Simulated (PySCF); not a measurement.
## Electronic structure of C₄H₇ClOSi in real space

| atom | x (Å) | y (Å) | z (Å) |
| --- | --- | --- | --- |
| C | -1.0222 | -1.6818 | 0.1511 |
| C | 0.3118 | -1.0457 | 0.0526 |
| C | 0.5452 | 0.2694 | -0.0322 |
| Si | -0.7933 | 1.6243 | -0.0816 |
| C | 1.8845 | 0.7909 | -0.1922 |
| O | 2.1993 | 1.8344 | -0.6712 |
| Cl | 3.1856 | -0.2603 | 0.4512 |
| H | -1.8206 | -0.9486 | 0.2112 |
| H | -1.1872 | -2.3199 | -0.7174 |
| H | -1.0534 | -2.3251 | 1.0305 |
| H | 1.1463 | -1.7386 | 0.0232 |
| H | -0.1752 | 2.9403 | -0.0486 |
| H | -1.6399 | 1.4342 | 1.1019 |
| H | -1.5815 | 1.4260 | -1.3008 |

Geometry: GFN2-xTB.

Computed with PBE0/pcSseg-1, SCF density, gas phase, non-relativistic (PySCF).

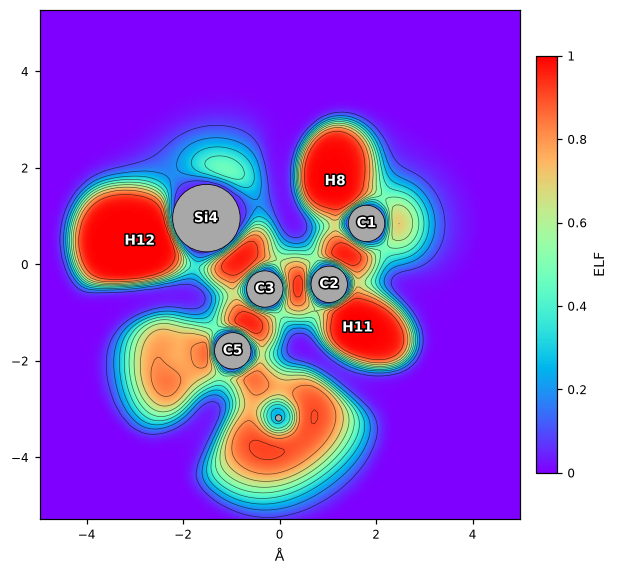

Figure 1. ELF on the plane of atoms C2, C3 and Si4. Grey discs cover the atomic cores.

**Interpret the plot.**

The section cuts through C, Si and H sites. C–C (1.34 Å): the ELF peaks at about 0.95 between the atoms (a multiple bond). C–Si (1.91 Å): the ELF peaks at about 0.95 between the atoms, as expected for a covalent bond. C–H (1.09 Å): the ELF climbs to about 1 towards the hydrogen, as it does in any bond to H; a covalent bond by its length. C–C (1.45 Å): the ELF peaks at about 0.95 between the atoms: localised, covalent bonding. Si–H (1.45 Å): the ELF climbs to about 1 towards the hydrogen. The ELF also peaks beside Cl7 and O6, away from the bonds: lone-pair regions.

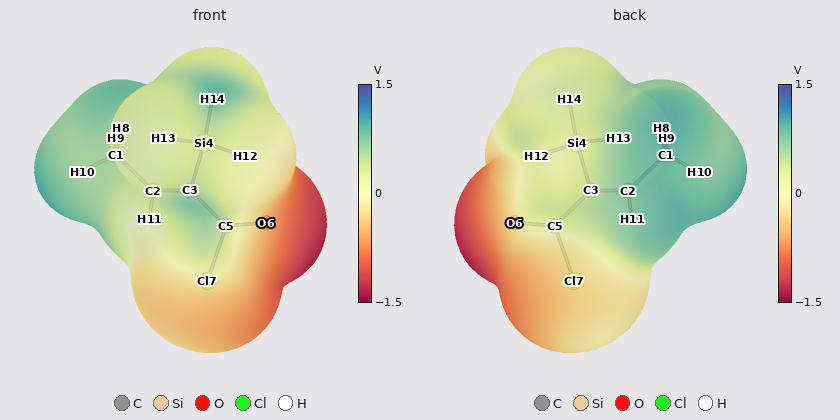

Figure 2. The electrostatic potential painted on the density surface at 0.001 e/bohr³, seen from the front and from behind; the colour scale runs from red (negative) to blue (positive).

**Where is the surface potential most negative and most positive?**

The most negative region (about −1.4 V) lies over O6, the most positive (about +1.0 V) over the C, H and Si atoms. O6 is a likely acceptor of a hydrogen bond.

**What dipole moment does the calculation give?**

Its dipole moment is 4.20 D.

Run time: the PBE0/pcSseg-1 NMR shielding run behind this (14 atoms in its input) took 19 s of wall time on one thread of AMD EPYC 9R45, with a peak memory of 0.75 GiB. The host was shared with other jobs.
